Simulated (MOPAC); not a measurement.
**PM7 run of C2H4ClNO (chloroacetamide)**

What is the adiabatic ionisation energy of C2H4ClNO (chloroacetamide) at PM7? 

The calculation is run with MOPAC 23.2.5.

4 further runs of the same task are left out: 1 that didn't finish, 3 set aside as unsound or not needed.

**1. The molecule**

The species is C2H4ClNO (9 atoms), meant as a singlet with charge 0. SMILES: `NC(=O)CCl`. All atoms were displaced at random from a relaxed shape. The run starts from this shape.

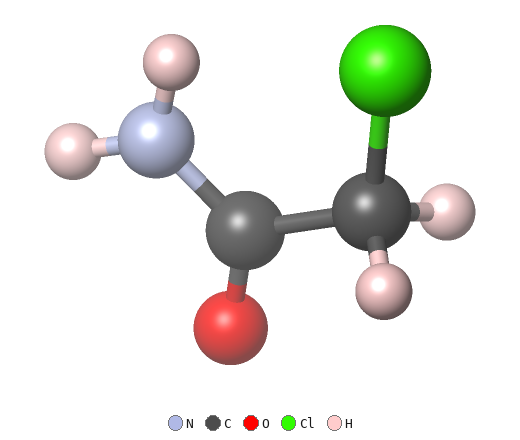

Viewed from a chosen angle; nitrogen light blue, carbon dark grey, oxygen red, chlorine green, hydrogen pink.

**2. A structure relaxation at PM7**

mol.mop

```
PM7 SINGLET GNORM=0.02 GRADIENTS BONDS CYCLES=300 DISP EF AUX(PRECISION=6) T=10M THREADS=1
PM7 optimise

N -0.092168 1 1.133138 1 0.741861 1
C 0.402027 1 -0.098939 1 0.526359 1
O 1.205940 1 -0.652490 1 1.254863 1
C -0.034669 1 -0.826887 1 -0.749784 1
Cl -1.158796 1 0.051259 1 -1.796059 1
H 0.187199 1 1.615519 1 1.581894 1
H -0.736052 1 1.553473 1 0.120075 1
H -0.513655 1 -1.771807 1 -0.423443 1
H 0.854875 1 -1.041177 1 -1.320559 1
```

Started as:

```console
$ mopac mol.mop
```

mol.out:

```text
MOPAC v23.2.5
PM7 CALCULATION RESULTS
[...]
 *  GNORM      - EXIT WHEN GRADIENT NORM DROPS BELOW 0.020
[...]
           Empirical Formula: C2 H4 N O Cl  =     9 atoms
      MOLECULAR POINT GROUP   :   Cs
[...]
 CYCLE:     1 TIME:   0.008 TIME LEFT: 10.00M  GRAD.:    59.825 HEAT: -57.08198
[...]
 CYCLE:    76 TIME:   0.004 TIME LEFT: 10.00M  GRAD.:     0.036 HEAT: -59.63833
[...]
     SCF FIELD WAS ACHIEVED
[...]
                              SUM =        -59.63833 KCAL/MOL = FINAL HEAT OF FORMATION
          TOTAL ENERGY            =      -1048.68349 EV
          ELECTRONIC ENERGY       =      -3271.19017 EV
          CORE-CORE REPULSION     =       2222.50668 EV
          COSMO AREA              =        113.69 SQUARE ANGSTROMS
          COSMO VOLUME            =         99.93 CUBIC ANGSTROMS
          GRADIENT NORM           =          0.03648          =       0.01216 PER ATOM
          IONIZATION POTENTIAL    =         10.697810 EV
          HOMO LUMO ENERGIES (EV) =        -10.698 -0.055
          NO. OF FILLED LEVELS    =         15
          MOLECULAR WEIGHT        =         93.5127         POINT GROUP:  C1
[...]
                             CARTESIAN COORDINATES
   1    N       -0.279963307     1.003374103     0.953631824
   2    C        0.398502894    -0.090516146     0.461891439
   3    O        1.489303600    -0.386566154     0.900299408
   4    C       -0.291611191    -0.926890481    -0.592488574
   5   Cl       -0.817192510     0.105881453    -1.924886181
   6    H        0.158470092     1.587187820     1.640776157
   7    H       -1.152584270     1.317244621     0.589215684
   8    H       -1.177054780    -1.452566329    -0.195657911
   9    H        0.407775051    -1.679430114    -1.009552500
           Empirical Formula: C2 H4 N O Cl  =     9 atoms
      MOLECULAR POINT GROUP   :   C1
[...]
              NET ATOMIC CHARGES AND DIPOLE CONTRIBUTIONS
  ATOM NO.   TYPE          CHARGE      No. of ELECS.   s-Pop       p-Pop       d-Pop
    1          N          -0.674267        5.6743     1.53803     4.13624
    2          C           0.574232        3.4258     1.07249     2.35327
    3          O          -0.497768        6.4978     1.88125     4.61651
    4          C          -0.291282        4.2913     1.11624     3.17504
    5         Cl          -0.111601        7.1116     1.98417     5.12058     0.00686
    6          H           0.316466        0.6835     0.68353
    7          H           0.310260        0.6897     0.68974
    8          H           0.179063        0.8209     0.82094
    9          H           0.194896        0.8051     0.80510
 DIPOLE           X         Y         Z       TOTAL
 POINT-CHG.    -2.816     0.219     0.153     2.829
 HYBRID        -0.048     0.357     0.241     0.434
 SUM           -2.864     0.577     0.393     2.948
[...]
 * JOB ENDED NORMALLY *
[...]
```

It took 0.3 s on 1 thread of Arm Neoverse N1, shared host.

The path in brief:

| step | energy from the first frame kept (eV) | largest force (eV/Å) |
| --- | --- | --- |
| 0 | 0.0000 | 1.8221 |
| 4 | -0.0755 | 0.4900 |
| 8 | -0.0881 | 0.3344 |
| 12 | -0.0921 | 0.0415 |
| 16 | -0.0924 | 0.0091 |
| 20 | -0.0924 | 0.0025 |
| 24 | -0.0924 | 0.0015 |
| 28 | -0.0924 | 0.0006 |
| 32 | -0.0924 | 0.0010 |
| 36 | -0.0923 | 0.0217 |
| 40 | -0.0926 | 0.0399 |
| 44 | -0.0928 | 0.0240 |
| 48 | -0.0956 | 0.1517 |
| 52 | -0.1025 | 0.2194 |
| 56 | -0.1093 | 0.1363 |
| 60 | -0.1108 | 0.0445 |
| 64 | -0.1109 | 0.0017 |
| 68 | -0.1109 | 0.0016 |
| 72 | -0.1108 | 0.0040 |
| 75 | -0.1109 | 0.0012 |

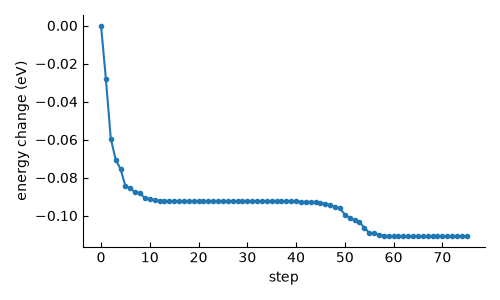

Energy along the run.

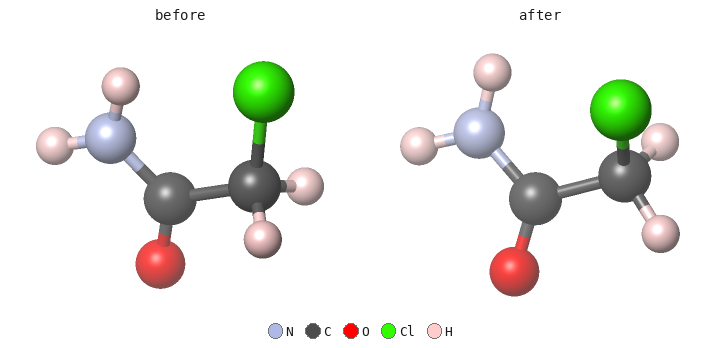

Before and after, at one scale.

After the run. Bond lengths: N1–C2 1.378 Å, C2–O3 1.212 Å, C2–C4 1.512 Å, C4–Cl5 1.766 Å, N1–H6 1.003 Å, N1–H7 0.996 Å, C4–H8 1.104 Å, C4–H9 1.109 Å. Some angles: N1–C2–O3 120.5°, N1–C2–C4 117.6°, O3–C2–C4 121.8°, C2–C4–Cl5 109.8°, C2–N1–H6 119.4°, C2–N1–H7 123.4°, C2–C4–H8 112.3°, C2–C4–H9 110.5°, Cl5–C4–H8 108.1°, Cl5–C4–H9 107.5°.

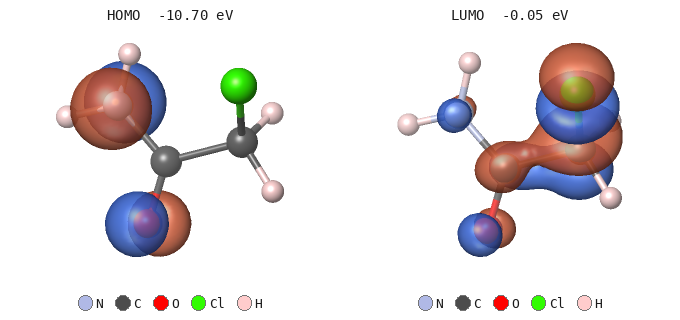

Frontier orbitals of this run, surfaces at ±0.2 Å^-3/2.

**3. The doublet cation: a structure relaxation at PM7**

run.mop

```
DISP GNORM=0.05 CYCLES=300 DOUBLET CHARGE=1 UHF PM7 AUX(PRECISION=6) T=10M THREADS=1
PM7 optimise

N     -0.279963 1     1.003374 1     0.953632 1
C      0.398503 1    -0.090516 1     0.461891 1
O      1.489304 1    -0.386566 1     0.900299 1
C     -0.291611 1    -0.926890 1    -0.592489 1
Cl    -0.817193 1     0.105881 1    -1.924886 1
H      0.158470 1     1.587188 1     1.640776 1
H     -1.152584 1     1.317245 1     0.589216 1
H     -1.177055 1    -1.452566 1    -0.195658 1
H      0.407775 1    -1.679430 1    -1.009553 1
```

Started as:

```console
$ mopac run.mop
```

run.out (excerpt; [...] marks lines left out):

```text
MOPAC v23.2.5
PM7 CALCULATION RESULTS
[...]
 *  GNORM      - EXIT WHEN GRADIENT NORM DROPS BELOW 0.050
[...]
           Empirical Formula: C2 H4 N O Cl  =     9 atoms
      MOLECULAR POINT GROUP   :   C1
[...]
 CYCLE:     1 TIME:   0.012 TIME LEFT: 10.00M  GRAD.:    91.594 HEAT:  173.9565
[...]
 CYCLE:    63 TIME:   0.004 TIME LEFT:  9.99M  GRAD.:     0.048 HEAT:  169.1390
[...]
     SCF FIELD WAS ACHIEVED
[...]
                              SUM =        169.13897 KCAL/MOL = FINAL HEAT OF FORMATION
          TOTAL ENERGY            =      -1038.76144 EV
          ELECTRONIC ENERGY       =      -3249.15679 EV
          CORE-CORE REPULSION     =       2210.39535 EV
          COSMO AREA              =        114.32 SQUARE ANGSTROMS
          COSMO VOLUME            =        100.55 CUBIC ANGSTROMS
          GRADIENT NORM           =          0.04828          =       0.01609 PER ATOM
          IONIZATION POTENTIAL    =         15.776565 EV
          ALPHA SOMO LUMO (EV)    =        -15.778 -6.079
          BETA  SOMO LUMO (EV)    =        -15.777 -9.002
          NO. OF ALPHA ELECTRONS  =         15
          NO. OF BETA  ELECTRONS  =         14
          MOLECULAR WEIGHT        =         93.5127         POINT GROUP:  C1
[...]
                             CARTESIAN COORDINATES
[...]
              NET ATOMIC CHARGES AND DIPOLE CONTRIBUTIONS
  ATOM NO.   TYPE          CHARGE      No. of ELECS.   s-Pop       p-Pop       d-Pop
    1          N          -0.122073        5.1221     1.58827     3.53381
    2          C           0.452860        3.5471     1.14086     2.40628
    3          O          -0.143391        6.1434     1.88628     4.25711
    4          C          -0.342406        4.3424     1.10737     3.23503
    5         Cl           0.018740        6.9813     1.98687     4.98718     0.00721
    6          H           0.333358        0.6666     0.66664
    7          H           0.330267        0.6697     0.66973
    8          H           0.227259        0.7727     0.77274
    9          H           0.245385        0.7546     0.75462
 DIPOLE           X         Y         Z       TOTAL
 POINT-CHG.    -1.608     1.834     4.809     5.392
 HYBRID         0.038     0.536     0.587     0.795
 SUM           -1.570     2.369     5.395     6.098
[...]
                    (S**2)  =    0.772320
[...]
 * JOB ENDED NORMALLY *
[...]
```

Run time: 0.38 s. Hardware: 1 thread of Arm Neoverse N1, shared host.

The path in brief:

```csv
step,energy from the first frame kept (eV),largest force (eV/Å)
0,0.0000,3.1998
3,-0.1614,1.2222
6,-0.2037,0.1308
9,-0.2075,0.0768
12,-0.2084,0.0146
15,-0.2086,0.0261
18,-0.2087,0.0124
21,-0.2087,0.0064
24,-0.2088,0.0064
27,-0.2088,0.0043
30,-0.2088,0.0033
33,-0.2088,0.0038
36,-0.2088,0.0048
39,-0.2089,0.0039
42,-0.2089,0.0034
45,-0.2089,0.0094
48,-0.2089,0.0044
51,-0.2088,0.0728
54,-0.2089,0.0177
57,-0.2089,0.0205
60,-0.2089,0.0013
62,-0.2089,0.0016
```

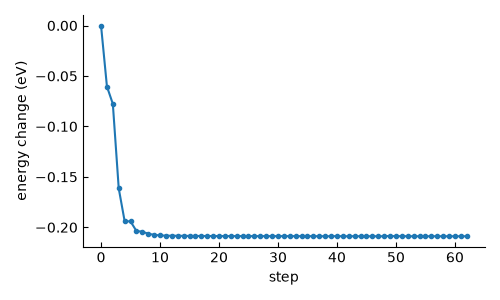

Energy along the run.

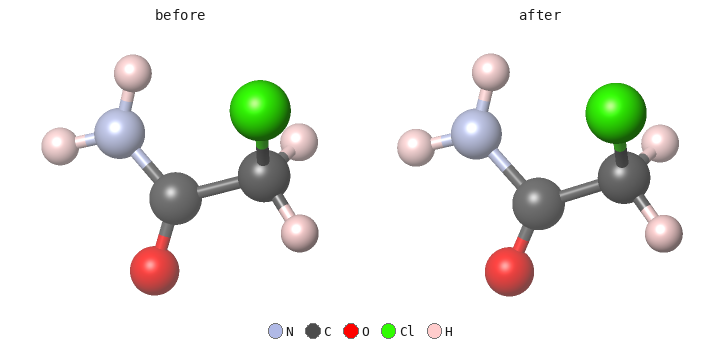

Before and after, at one scale.

After the run. Bond lengths: N1–C2 1.499 Å, C2–O3 1.191 Å, C2–C4 1.481 Å, C4–Cl5 1.752 Å, N1–H6 1.018 Å, N1–H7 1.013 Å, C4–H8 1.116 Å, C4–H9 1.125 Å. Some angles: N1–C2–O3 113.0°, N1–C2–C4 115.6°, O3–C2–C4 131.3°, C2–C4–Cl5 109.2°, C2–N1–H6 119.7°, C2–N1–H7 123.2°, C2–C4–H8 114.0°, C2–C4–H9 111.0°, Cl5–C4–H8 109.1°, Cl5–C4–H9 108.1°.

**4. Outcome**

At PM7:

```
                                                               quantity           value
                                    run 1, PM7: total energy at the end    -38.53841 Eh
                                              run 1, PM7: dipole moment          2.95 D
                                                run 1, PM7: HOMO energy       -10.70 eV
                                                run 1, PM7: LUMO energy        -0.06 eV
                                              run 1, PM7: HOMO–LUMO gap        10.64 eV
                                          run 1, PM7: dispersion energy    -1.61 kJ/mol
                                          run 1, PM7: heat of formation  -59.6 kcal/mol
                                doublet cation: total energy at the end    -38.17378 Eh
                             doublet cation: HOMO energy (over α and β)       -15.78 eV
                             doublet cation: LUMO energy (over α and β)        -9.00 eV
                                      doublet cation: dispersion energy    -1.64 kJ/mol
                                      doublet cation: heat of formation  169.1 kcal/mol
                                                   doublet cation: ⟨S²⟩           0.772
adiabatic ionisation energy (to the doublet cation, no zero-point term)        9.921 eV
```

**Reading.** The adiabatic ionisation energy (to the doublet cation, no zero-point term) is 9.92 eV (957 kJ/mol). The optimisation (run 1, PM7) took 75 steps and changed the energy by -0.111 eV. The optimisation (doublet cation) took 62 steps and changed the energy by -0.209 eV.
